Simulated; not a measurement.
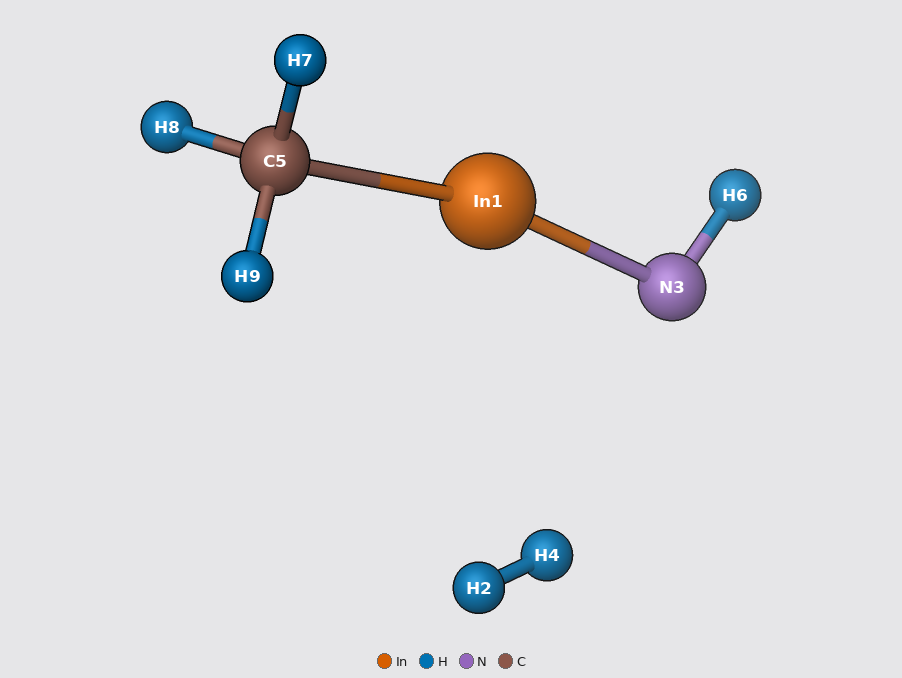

Atoms carry their numbers in the input. The computed structure is the end point of a PBE0-D4/def2-TZVP optimisation.

Give the bond lengths.

| bond | length (Å) |
| --- | --- |
| In1–N3 | 1.894 |
| In1–C5 | 2.111 |
| H2–H4 | 0.751 |
| N3–H6 | 1.022 |
| C5–H7 | 1.090 |
| C5–H8 | 1.090 |
| C5–H9 | 1.091 |

Run time: the PBE0-D4/def2-TZVP run behind this (9 atoms in its input) took 27 s (wall time) on 4 threads of Arm Neoverse V1. The host was shared, and the program was a development build.
